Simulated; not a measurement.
# Na3TlC: a trial structure relaxed, part 2 of 4

The task: take a trial cell of Na3TlC to zero force and stress.

DFT PBE, scalar-relativistic, plane waves, PAW.

## (3) Coarse relaxation

File input.yaml:

```yaml
crystal:
  lattice:
    - [5.4640117, 0.0, 0.0]
    - [-2.73200585, 4.73197294, 0.0]
    - [0.0, 0.0, 4.85792926]
  atoms:
    - { symbol: Na, position: [0.5, 0.0, 0.0] }
    - { symbol: Na, position: [0.0, 0.5, 0.0] }
    - { symbol: Na, position: [0.5, 0.5, 0.0] }
    - { symbol: Tl, position: [0.0, 0.0, 0.5] }
    - { symbol: C, position: [0.0, 0.0, 0.0] }
basis:
  ecutwfc: 420
kpoints:
  mp_grid: { grid: [6, 6, 4] }
hamiltonian:
  xc: pbe
scf:
  occupations: { method: gaussian, width: 0.1 }
  lower_state_search: "off"
output:
  forces: true
  stress: true
  eigenvalues: true
relax:
  adjacent_minimum: "off"
  f_tol: 0.04
  max_steps: 70
  cell: { stress_tol: 0.4 }
```

Run with:

```bash
$ dft run input.yaml --threads 1 --pin off --max-ram 2560MiB --backend cpu --events-out ev --progress --plain --runs-dir out
```

The log of the run:

```text
Warning: RAYON_NUM_THREADS=1 ignored (pool sized by the plan → 1); use --threads N
Engine: dft, x86_64-unknown-linux-gnu
Pseudopotentials: kind: paw
Pseudopotential: Na, paw, valence charge 9, recommended cutoff 420 eV (normal), Na.paw
Pseudopotential: Tl, paw, valence charge 13, recommended cutoff 420 eV (normal), Tl.paw
Pseudopotential: C, paw, valence charge 4, recommended cutoff 420 eV (normal), C.paw
Functional definition: PBE
  parameter kappa = 0.804
  parameter beta = 0.06672455060314922
  exchange = pbe_x(kappa = kappa, mu = beta*pi^2/3)
  correlation = pbe_c(beta = beta)
Crystal: 5 atoms, lattice volume = 125.604 Å³
Basis set: ecut = 420 eV, 2447 PW (Γ), exchange–correlation on 80×80×72 points (8 copies of the dense FFT grid, shifted against one another)
Bands: 27, of which v1, the nominal top of the filled ones, is band 22 counted from 1 (21 counted from 0)
Symmetry: 24 space group operations
Space group: P6/mmm (ITA 191), of the structure as read, at distance tolerance 5.0e-5 Å
k-points: 21 of 144
Non-local potential: Na, projectors of the file, l = 0: 3, l = 1: 2, l = 2: 1
Non-local potential: Tl, projectors of the file, l = 0: 2, l = 1: 2, l = 2: 2, l = 3: 1
Non-local potential: C, projectors of the file, l = 0: 2, l = 1: 2, l = 2: 1
PAW form: soft (Blöchl's): semilocal exchange-correlation on the pseudo side does not see the compensation charge
PAW one-centre angular grid: Na, 110 points (default); XC on 64 Gauss nodes
PAW one-centre angular grid: Tl, 590 points (default); XC on 64 Gauss nodes
PAW one-centre angular grid: C, 110 points (default); XC on 64 Gauss nodes
Initial density: superposition of atomic densities (neutral atoms: chi_scale 0, normalization atom), corrected by the library's trained network
Initial wavefunctions: pseudopotential atomic-orbital guess
Functional: x = pbe(κ = 0.804, μ = 0.2195149727645171), c = pbe(β = 0.06672455060314922)
SCF iter   1: F=—  HF=-16149.797093 eV  |F-HF|=—  |Δ(HF+E_count)|=         —  Δρ=7.06e-3  dr2=2.15e-1  ethr=1.77e-3  ⟨swp⟩=6.1  Hψ=2331  notcnv=0
preconditioner: auto → Kerker (q_TF=auto, 2.291 Å⁻¹)  [metal: Δε(μ)=0.047 eV  Ē_g=9.845 eV  σ=0.100 eV  W_gap=0.26  n_scr=20 (ndim 8)  ℏωp=14.8 eV  f_vac=0.000  D(μ)=3.92/eV (n_scr^D=26)]
SCF iter   2: F=—  HF=-16149.774223 eV  |F-HF|=—  |Δ(HF+E_count)|=   2.29e-2  Δρ=3.29e-3  dr2=5.36e-2  ethr=4.88e-4  ⟨swp⟩=1.0  Hψ=735  notcnv=0
SCF iter   3: F=—  HF=-16149.767304 eV  |F-HF|=—  |Δ(HF+E_count)|=   6.92e-3  Δρ=9.91e-4  dr2=2.53e-3  ethr=1.22e-4  ⟨swp⟩=1.8  Hψ=581  notcnv=0
SCF iter   4: F=—  HF=-16149.766950 eV  |F-HF|=—  |Δ(HF+E_count)|=   3.53e-4  Δρ=5.40e-4  dr2=5.23e-4  ethr=5.75e-6  ⟨swp⟩=2.3  Hψ=936  notcnv=0
SCF iter   5: F=—  HF=-16149.766792 eV  |F-HF|=—  |Δ(HF+E_count)|=   1.58e-4  Δρ=2.00e-4  dr2=9.41e-5  ethr=1.19e-6  ⟨swp⟩=2.0  Hψ=815  notcnv=0
SCF iter   6: F=—  HF=-16149.766787 eV  |F-HF|=—  |Δ(HF+E_count)|=   5.12e-6  Δρ=7.39e-5  dr2=8.07e-6  ethr=2.14e-7  ⟨swp⟩=2.5  Hψ=845  notcnv=0
SCF iter   7: F=—  HF=-16149.766788 eV  |F-HF|=—  |Δ(HF+E_count)|=   1.08e-6  Δρ=1.96e-5  dr2=5.92e-7  ethr=1.83e-8  ⟨swp⟩=2.0  Hψ=754  notcnv=0
SCF iter   8: F=-16149.766789 eV  HF=-16149.766789 eV  |F-HF|=1.21e-8  |Δ(HF+E_count)|=   3.60e-7  Δρ=6.11e-6  dr2=6.01e-8  ethr=2.27e-10  ⟨swp⟩=6.4  Hψ=2156  notcnv=0
SCF 1 converged in 8 iterations: F = -16149.766789 eV  dr2 = 6.01e-8
relax step   1: F+E_penalty+E_count = -16149.76678865 eV  Δ(F+E_penalty+E_count) = +0.000e0 eV  max|allowed force component| = 4.260e-30 eV/Å  Δτ_max = 0.0000 Å  P = +0.956 GPa  Ω = 125.604 Å³  (8 SCF iters, dr2 threshold 1.00e-7 eV, accepted)
Crystal: 5 atoms, lattice volume = 127.837 Å³
Basis set: ecut = 420 eV, 2511 PW (Γ), exchange–correlation on 80×80×72 points (8 copies of the dense FFT grid, shifted against one another)
Initial density: handed on by an earlier stage of this run
Initial wavefunctions: those handed on with the density
iter 1 solved again at ethr=2.93e-4 eV; its pass at ethr=3.10e-3 eV (dr2=1.29e-1 eV) is discarded
SCF iter   1: F=—  HF=-16149.984559 eV  |F-HF|=—  |Δ(HF+E_count)|=         —  Δρ=5.55e-3  dr2=1.28e-1  ethr=2.93e-4  ⟨swp⟩=1.0  Hψ=2876  notcnv=0
preconditioner: auto → Kerker (q_TF=auto, 2.284 Å⁻¹)  [metal: Δε(μ)=0.031 eV  Ē_g=9.846 eV  σ=0.100 eV  W_gap=0.17  n_scr=26 (ndim 8)  ℏωp=14.7 eV  f_vac=0.000  D(μ)=3.83/eV (n_scr^D=26)]
SCF iter   2: F=—  HF=-16149.970722 eV  |F-HF|=—  |Δ(HF+E_count)|=   1.38e-2  Δρ=2.72e-3  dr2=3.77e-2  ethr=2.92e-4  ⟨swp⟩=1.0  Hψ=568  notcnv=0
SCF iter   3: F=—  HF=-16149.964511 eV  |F-HF|=—  |Δ(HF+E_count)|=   6.21e-3  Δρ=7.80e-4  dr2=1.95e-3  ethr=8.57e-5  ⟨swp⟩=1.9  Hψ=601  notcnv=0
SCF iter   4: F=—  HF=-16149.964051 eV  |F-HF|=—  |Δ(HF+E_count)|=   4.60e-4  Δρ=2.11e-4  dr2=1.28e-4  ethr=4.44e-6  ⟨swp⟩=2.0  Hψ=677  notcnv=0
SCF iter   5: F=—  HF=-16149.964060 eV  |F-HF|=—  |Δ(HF+E_count)|=   9.07e-6  Δρ=9.45e-5  dr2=2.17e-5  ethr=2.91e-7  ⟨swp⟩=2.6  Hψ=1035  notcnv=0
SCF iter   6: F=—  HF=-16149.964060 eV  |F-HF|=—  |Δ(HF+E_count)|=   8.35e-7  Δρ=4.59e-5  dr2=5.95e-6  ethr=4.94e-8  ⟨swp⟩=2.2  Hψ=877  notcnv=0
SCF iter   7: F=—  HF=-16149.964060 eV  |F-HF|=—  |Δ(HF+E_count)|=   5.95e-7  Δρ=1.87e-5  dr2=7.04e-7  ethr=1.35e-8  ⟨swp⟩=2.0  Hψ=962  notcnv=0
SCF iter   8: F=-16149.964060 eV  HF=-16149.964060 eV  |F-HF|=3.15e-8  |Δ(HF+E_count)|=   1.51e-7  Δρ=4.97e-6  dr2=5.55e-8  ethr=1.14e-9  ⟨swp⟩=4.5  Hψ=1780  notcnv=0
SCF 2 converged in 8 iterations: F = -16149.964060 eV  dr2 = 5.55e-8
relax step   2: F+E_penalty+E_count = -16149.96405967 eV  Δ(F+E_penalty+E_count) = -1.973e-1 eV  max|allowed force component| = 4.287e-30 eV/Å  Δτ_max = 0.0000 Å  P = +0.500 GPa  Ω = 127.837 Å³  energy of the carried Pulay correction = -9.741e-4 eV  (8 SCF iters, dr2 threshold 5.00e-7 eV, accepted)
Crystal: 5 atoms, lattice volume = 127.720 Å³
Basis set: ecut = 420 eV, 2547 PW (Γ), exchange–correlation on 80×80×72 points (8 copies of the dense FFT grid, shifted against one another)
iter 1 solved again at ethr=4.09e-5 eV; its pass at ethr=3.10e-3 eV (dr2=1.80e-2 eV) is discarded
SCF iter   1: F=—  HF=-16150.135368 eV  |F-HF|=—  |Δ(HF+E_count)|=         —  Δρ=3.38e-3  dr2=1.76e-2  ethr=4.09e-5  ⟨swp⟩=1.8  Hψ=3139  notcnv=0
preconditioner: auto → Kerker (q_TF=auto, 2.284 Å⁻¹)  [metal: Δε(μ)=0.031 eV  Ē_g=10.056 eV  σ=0.100 eV  W_gap=0.17  n_scr=26 (ndim 8)  ℏωp=14.7 eV  f_vac=0.000  D(μ)=2.67/eV (n_scr^D=20)]
SCF iter   2: F=—  HF=-16150.132559 eV  |F-HF|=—  |Δ(HF+E_count)|=   2.81e-3  Δρ=1.92e-3  dr2=7.67e-3  ethr=4.00e-5  ⟨swp⟩=1.0  Hψ=567  notcnv=0
SCF iter   3: F=—  HF=-16150.130682 eV  |F-HF|=—  |Δ(HF+E_count)|=   1.88e-3  Δρ=4.52e-4  dr2=8.85e-4  ethr=1.74e-5  ⟨swp⟩=1.8  Hψ=606  notcnv=0
SCF iter   4: F=—  HF=-16150.130493 eV  |F-HF|=—  |Δ(HF+E_count)|=   1.89e-4  Δρ=1.95e-4  dr2=7.01e-5  ethr=2.01e-6  ⟨swp⟩=2.0  Hψ=629  notcnv=0
SCF iter   5: F=—  HF=-16150.130492 eV  |F-HF|=—  |Δ(HF+E_count)|=   1.64e-6  Δρ=6.48e-5  dr2=4.95e-6  ethr=1.59e-7  ⟨swp⟩=2.5  Hψ=990  notcnv=0
SCF iter   6: F=—  HF=-16150.130491 eV  |F-HF|=—  |Δ(HF+E_count)|=   4.24e-7  Δρ=2.48e-5  dr2=1.66e-6  ethr=1.13e-8  ⟨swp⟩=2.0  Hψ=849  notcnv=0
SCF iter   7: F=-16150.130492 eV  HF=-16150.130492 eV  |F-HF|=3.69e-8  |Δ(HF+E_count)|=   3.03e-7  Δρ=8.30e-6  dr2=2.53e-7  ethr=1.14e-9  ⟨swp⟩=3.2  Hψ=1907  notcnv=0
SCF 3 converged in 7 iterations: F = -16150.130492 eV  dr2 = 2.53e-7
relax step   3: F+E_penalty+E_count = -16150.13049155 eV  Δ(F+E_penalty+E_count) = -1.664e-1 eV  max|allowed force component| = 7.152e-30 eV/Å  Δτ_max = 0.0000 Å  P = +1.317 GPa  Ω = 127.720 Å³  energy of the carried Pulay correction = -1.269e-3 eV  (7 SCF iters, dr2 threshold 5.00e-7 eV, accepted)
Crystal: 5 atoms, lattice volume = 135.383 Å³
Basis set: ecut = 420 eV, 2661 PW (Γ), exchange–correlation on 80×80×72 points (8 copies of the dense FFT grid, shifted against one another)
iter 1 solved again at ethr=3.58e-5 eV; its pass at ethr=3.10e-3 eV (dr2=1.57e-2 eV) is discarded
SCF iter   1: F=—  HF=-16150.190726 eV  |F-HF|=—  |Δ(HF+E_count)|=         —  Δρ=2.89e-3  dr2=1.57e-2  ethr=3.58e-5  ⟨swp⟩=1.9  Hψ=3304  notcnv=0
preconditioner: auto → Kerker (q_TF=auto, 2.262 Å⁻¹)  [metal: Δε(μ)=0.068 eV  Ē_g=10.075 eV  σ=0.100 eV  W_gap=0.35  n_scr=26 (ndim 8)  ℏωp=14.3 eV  f_vac=0.000  D(μ)=1.94/eV (n_scr^D=8)]
SCF iter   2: F=—  HF=-16150.188807 eV  |F-HF|=—  |Δ(HF+E_count)|=   1.92e-3  Δρ=1.65e-3  dr2=4.78e-3  ethr=3.58e-5  ⟨swp⟩=1.3  Hψ=575  notcnv=0
SCF iter   3: F=—  HF=-16150.188225 eV  |F-HF|=—  |Δ(HF+E_count)|=   5.82e-4  Δρ=7.76e-4  dr2=2.43e-3  ethr=1.09e-5  ⟨swp⟩=2.0  Hψ=655  notcnv=0
SCF iter   4: F=—  HF=-16150.187932 eV  |F-HF|=—  |Δ(HF+E_count)|=   2.93e-4  Δρ=2.85e-4  dr2=1.68e-4  ethr=5.51e-6  ⟨swp⟩=1.9  Hψ=614  notcnv=0
SCF iter   5: F=—  HF=-16150.187898 eV  |F-HF|=—  |Δ(HF+E_count)|=   3.40e-5  Δρ=7.53e-5  dr2=9.99e-6  ethr=3.82e-7  ⟨swp⟩=2.0  Hψ=644  notcnv=0
SCF iter   6: F=—  HF=-16150.187896 eV  |F-HF|=—  |Δ(HF+E_count)|=   1.69e-6  Δρ=3.08e-5  dr2=2.03e-6  ethr=2.27e-8  ⟨swp⟩=2.0  Hψ=1030  notcnv=0
SCF iter   7: F=-16150.187896 eV  HF=-16150.187896 eV  |F-HF|=6.76e-9  |Δ(HF+E_count)|=   7.65e-8  Δρ=7.80e-6  dr2=1.83e-7  ethr=1.14e-9  ⟨swp⟩=6.0  Hψ=2244  notcnv=0
SCF 4 converged in 7 iterations: F = -16150.187896 eV  dr2 = 1.83e-7
relax step   4: F+E_penalty+E_count = -16150.18789614 eV  Δ(F+E_penalty+E_count) = -5.740e-2 eV  max|allowed force component| = 1.031e-29 eV/Å  Δτ_max = 0.0000 Å  P = +0.958 GPa  Ω = 135.383 Å³  energy of the carried Pulay correction = -3.832e-3 eV  (7 SCF iters, dr2 threshold 5.00e-7 eV, accepted)
Crystal: 5 atoms, lattice volume = 139.804 Å³
Basis set: ecut = 420 eV, 2757 PW (Γ), exchange–correlation on 80×80×72 points (8 copies of the dense FFT grid, shifted against one another)
iter 1 solved again at ethr=4.26e-5 eV; its pass at ethr=3.10e-3 eV (dr2=1.88e-2 eV) is discarded
SCF iter   1: F=—  HF=-16150.205722 eV  |F-HF|=—  |Δ(HF+E_count)|=         —  Δρ=2.57e-3  dr2=1.84e-2  ethr=4.26e-5  ⟨swp⟩=1.3  Hψ=2753  notcnv=0
preconditioner: auto → Kerker (q_TF=auto, 2.250 Å⁻¹)  [metal: Δε(μ)=0.073 eV  Ē_g=10.007 eV  σ=0.100 eV  W_gap=0.37  n_scr=26 (ndim 8)  ℏωp=14.0 eV  f_vac=0.000  D(μ)=1.95/eV (n_scr^D=8)]
SCF iter   2: F=—  HF=-16150.203131 eV  |F-HF|=—  |Δ(HF+E_count)|=   2.59e-3  Δρ=1.20e-3  dr2=4.01e-3  ethr=4.18e-5  ⟨swp⟩=1.6  Hψ=585  notcnv=0
SCF iter   3: F=—  HF=-16150.202428 eV  |F-HF|=—  |Δ(HF+E_count)|=   7.03e-4  Δρ=1.93e-4  dr2=2.86e-5  ethr=9.12e-6  ⟨swp⟩=2.0  Hψ=676  notcnv=0
SCF iter   4: F=—  HF=-16150.202365 eV  |F-HF|=—  |Δ(HF+E_count)|=   6.28e-5  Δρ=4.17e-5  dr2=2.07e-6  ethr=6.50e-8  ⟨swp⟩=2.3  Hψ=841  notcnv=0
iter 5 did not close the SCF: its close was put off for the readings that it lacked (scf_convergence_deferred on its scf_iter line)
SCF iter   5: F=-16150.202365 eV  HF=-16150.202365 eV  |F-HF|=2.99e-8  |Δ(HF+E_count)|=   3.98e-7  Δρ=1.38e-5  dr2=4.23e-7  ethr=4.70e-9  ⟨swp⟩=2.0  Hψ=840  notcnv=0
SCF iter   6: F=-16150.202365 eV  HF=-16150.202365 eV  |F-HF|=1.28e-8  |Δ(HF+E_count)|=   1.01e-7  Δρ=4.94e-6  dr2=6.25e-8  ethr=9.60e-10  ⟨swp⟩=2.7  Hψ=1875  notcnv=0
SCF 5 converged in 6 iterations: F = -16150.202365 eV  dr2 = 6.25e-8
relax step   5: F+E_penalty+E_count = -16150.20236501 eV  Δ(F+E_penalty+E_count) = -1.447e-2 eV  max|allowed force component| = 1.266e-29 eV/Å  Δτ_max = 0.0000 Å  P = +0.026 GPa  Ω = 139.804 Å³  energy of the carried Pulay correction = -5.080e-3 eV  (6 SCF iters, dr2 threshold 5.00e-7 eV, accepted)
Basis set: ecut = 420 eV, 2757 PW (Γ), exchange–correlation on 90×90×60 points (8 copies of the dense FFT grid, shifted against one another)
Initial wavefunctions: pseudopotential atomic-orbital guess (no wavefunctions were taken with the density)
iter 1 solved again at ethr=3.97e-7 eV; its pass at ethr=3.10e-3 eV (dr2=1.75e-4 eV) is discarded
SCF iter   1: F=—  HF=-16150.213942 eV  |F-HF|=—  |Δ(HF+E_count)|=         —  Δρ=7.46e-4  dr2=1.65e-4  ethr=3.97e-7  ⟨swp⟩=2.6  Hψ=3612  notcnv=0
preconditioner: auto → Kerker (q_TF=auto, 2.250 Å⁻¹)  [metal: Δε(μ)=0.060 eV  Ē_g=9.979 eV  σ=0.100 eV  W_gap=0.31  n_scr=26 (ndim 8)  ℏωp=14.0 eV  f_vac=0.000  D(μ)=2.07/eV (n_scr^D=8)]
SCF iter   2: F=—  HF=-16150.219469 eV  |F-HF|=—  |Δ(HF+E_count)|=   5.53e-3  Δρ=3.73e-4  dr2=2.60e-5  ethr=3.75e-7  ⟨swp⟩=2.5  Hψ=837  notcnv=0
SCF iter   3: F=—  HF=-16150.221247 eV  |F-HF|=—  |Δ(HF+E_count)|=   1.78e-3  Δρ=6.23e-5  dr2=1.10e-6  ethr=5.90e-8  ⟨swp⟩=2.0  Hψ=975  notcnv=0
SCF iter   4: F=—  HF=-16150.221287 eV  |F-HF|=—  |Δ(HF+E_count)|=   3.98e-5  Δρ=8.57e-6  dr2=3.08e-7  ethr=2.50e-9  ⟨swp⟩=2.0  Hψ=975  notcnv=0
SCF iter   5: F=—  HF=-16150.221287 eV  |F-HF|=—  |Δ(HF+E_count)|=   4.20e-8  Δρ=3.47e-6  dr2=2.33e-8  ethr=7.00e-10  ⟨swp⟩=2.0  Hψ=651  notcnv=0
SCF iter   6: F=-16150.221287 eV  HF=-16150.221287 eV  |F-HF|=4.38e-9  |Δ(HF+E_count)|=   1.19e-8  Δρ=1.05e-6  dr2=2.12e-9  ethr=7.27e-12  ⟨swp⟩=4.6  Hψ=1814  notcnv=0
SCF 6 converged in 6 iterations: F = -16150.221287 eV  dr2 = 2.12e-9
relax step   6: F+E_penalty+E_count = -16150.22128717 eV  Δ(F+E_penalty+E_count) = -1.892e-2 eV  max|allowed force component| = 5.469e-30 eV/Å  Δτ_max = 0.0000 Å  P = +0.214 GPa  Ω = 139.804 Å³  stress off target by 2.26e-1 GPa  SCF on the basis re-selected at this cell (its energy is not comparable with the rows above)  (6 SCF iters)
basis re-selected at this cell: Δ(F+E_penalty+E_count) = -1.892e-2 eV, ΔP = +0.187 GPa vs the last step (what re-selecting the basis moved, of the pressure what is left beyond the Pulay correction that the steps carried, after the strain that the cell walked since its last selection, with what the two solves' SCF thresholds leave and, on support functions, any second-order correction that the steps lacked; it is no measure of the basis error at this ecutwfc). The dense FFT grid was sized anew with the basis: this SCF ran on 45×45×30 points, the steps before it on 40×40×36, so part of this shift can come from that change (see relax.cell in the input reference). This SCF's stress stands 2.26e-1 GPa from its target on what of the cell is left free (relax.cell.stress_tol is 4.00e-1 GPa) and its largest allowed force component is 5.47e-30 eV/Å (relax.f_tol is 4.00e-2 eV/Å): within both
SCF converged after 6 iterations
Free energy (F): -16150.221287 eV
Harris-Foulkes:  -16150.221287 eV  (|F-HF|=4.38e-9)
Internal energy: -16150.211024 eV  (E = F + TS)
E sigma→0 (E₀):  -16150.216156 eV
Entropy (-TS):   -0.010263 eV (-2.053 meV/atom)
Fermi energy:    4.203211 eV
--- Per-component energies (eV) ---
  E_band       = -750.335867
  E_kinetic    = 776.169113
  E_local      = -5557.017195  (includes V_loc(G=0)·N_el)
  E_nonlocal   = 689.958983
  E_hartree    = 2043.587817
  E_xc         = -391.689070
  E_vxc        = -346.799545  (∫ρ·V_xc dr)
  E_paw        = -11053.119113  (= ΣΔE_a)
  E_vpaw       = -399.824595  (= ΣTr[D̂ρ^β])
  E_aug_tail   = -0.000036  (compensation charges beyond the density's cutoff)
  E_ewald      = -2658.101525
  E_smearing   = -0.010263  (= −TS)
  E_closure    = -0.000000  (closes the sum)
  Σ components = -16150.221287   (vs F -16150.221287, Δ=0.00e0)
--- Forces (eV/Å), atoms counted from 1 ---
  atom   1  Na    -0.00000000    -0.00000000     0.00000000
  atom   2  Na     0.00000000    -0.00000000     0.00000000
  atom   3  Na     0.00000000     0.00000000     0.00000000
  atom   4  Tl     0.00000000     0.00000000     0.00000000
  atom   5  C      0.00000000    -0.00000000     0.00000000
  max |Σ_I F_I| component: 4.21e-30 eV/Å
--- Stress (GPa, compression-positive) ---
        0.226491       0.000000       0.000000
       -0.000000       0.226491       0.000000
        0.000000       0.000000       0.187667
  P = ⅓ Tr σ = 0.2135 GPa (2.135 kbar)
--- Band table (eV; the first three rows and the last of 21) ---
  k-point 0: bands = ["-49.1641", "-49.1489", "-49.1489", "-21.2621", "-21.1238", "-21.1238", "-21.0754", "-21.0519", "-21.0519", "-21.0157", "-21.0157", "-20.9711", "-8.9839", "-7.5019", "-7.5019", "-7.4862", "-7.4862", "-5.3019", "1.1057", "1.4934", "1.9175", "1.9175", "3.3433", "5.6559", "6.6801", "6.6801", "7.5645"]
  k-point 1: bands = ["-49.1640", "-49.1489", "-49.1489", "-21.2619", "-21.1237", "-21.1237", "-21.0772", "-21.0532", "-21.0532", "-21.0156", "-21.0156", "-20.9710", "-8.6185", "-7.5284", "-7.5284", "-7.4999", "-7.4999", "-5.4180", "-1.7528", "2.4429", "2.4429", "2.8993", "5.9408", "6.0703", "6.5945", "6.5945", "6.8944"]
  k-point 2: bands = ["-49.1640", "-49.1488", "-49.1488", "-21.2617", "-21.1236", "-21.1236", "-21.0790", "-21.0544", "-21.0544", "-21.0155", "-21.0155", "-20.9709", "-8.1084", "-7.5696", "-7.5696", "-7.4979", "-7.4979", "-5.6954", "-3.0044", "3.2931", "3.2931", "3.7984", "4.8267", "5.3337", "5.3337", "6.9794", "7.9136"]
  k-point 20: bands = ["-49.1564", "-49.1564", "-49.1488", "-21.1841", "-21.1841", "-21.0999", "-21.0666", "-21.0666", "-21.0545", "-21.0401", "-21.0022", "-21.0022", "-8.1079", "-7.5727", "-7.5727", "-7.4967", "-7.4967", "-5.6547", "-2.9086", "2.7481", "2.7481", "3.7293", "3.7293", "5.8585", "5.8585", "7.6589", "7.8030"]
--- Relaxed structure (5 steps of the walk, 5 accepted, 1 SCFs on fresh bases) ---
  F+E_penalty+E_count = -16150.22128717 eV   max|allowed force component| = 5.469e-30 eV/Å   (the final SCF, on the basis selected at the relaxed cell)
  cell:  # Å, volume = 139.8040 Å³
    - [6.053942852609451, 0.0, 0.0]
    - [-3.0269714263047254, 5.242868303419016, 0.0]
    - [0.0, 0.0, 4.4046601743474465]
  atoms:
    - { symbol: Na, position: [0.5, -7.652515298030525e-36, 0.0] }
    - { symbol: Na, position: [0.0, 0.5, 0.0] }
    - { symbol: Na, position: [0.5, 0.5, 0.0] }
    - { symbol: Tl, position: [1.9125478698096422e-35, 1.015389148963053e-35, 0.5] }
    - { symbol: C, position: [4.9274330439627474e-36, 1.1107806138969518e-35, 0.0] }
```

It took 24 s on 1 thread of AMD EPYC 7R13 (Zen 3), shared host; peak memory 0.47 GiB.

The steps of the relaxation:

| step | E - E(step 1) (eV/cell) | largest force component (eV/Å) | pressure (GPa) | volume (Å³) |
| --- | --- | --- | --- | --- |
| 1 | 0.0000 | 0.0000 | 0.96 | 125.60 |
| 2 | -0.1973 | 0.0000 | 0.50 | 127.84 |
| 3 | -0.3637 | 0.0000 | 1.32 | 127.72 |
| 4 | -0.4211 | 0.0000 | 0.96 | 135.38 |
| 5 | -0.4356 | 0.0000 | 0.03 | 139.80 |
| 6 | -0.4545 | 0.0000 | 0.21 | 139.80 |

Step 1 is the start. Step 6 repeats the geometry before it on a plane-wave basis chosen anew for that cell, so its energy need not be comparable with the rows above.

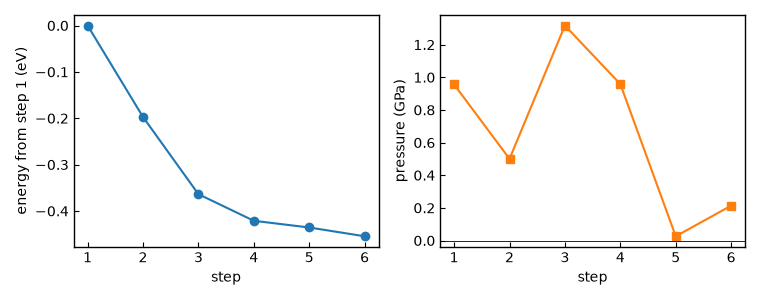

Energy and pressure along the relaxation.

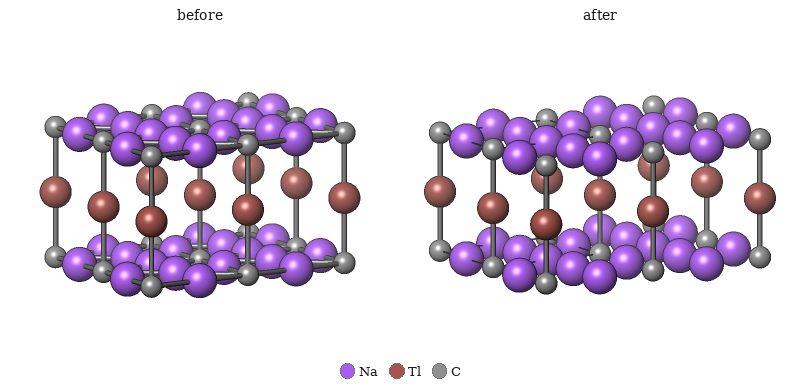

The structure before (left) and after (right) the relaxation, drawn at the same scale.

|  | before | after | change |
| --- | --- | --- | --- |
| a (Å) | 5.464 | 6.054 | +10.8 % |
| b (Å) | 5.464 | 6.054 | +10.8 % |
| c (Å) | 4.858 | 4.405 | -9.3 % |
| volume (Å³/atom) | 25.12 | 27.96 | +11.3 % |
| shortest distance (Å) | 2.429 | 2.202 | -9.3 % |
| space group (0.01 Å) | P6/mmm | P6/mmm | same |

The run keeps the 24 symmetry operations of the start, so it could not have lowered the symmetry.

(Part 2 of 4 ends here.)
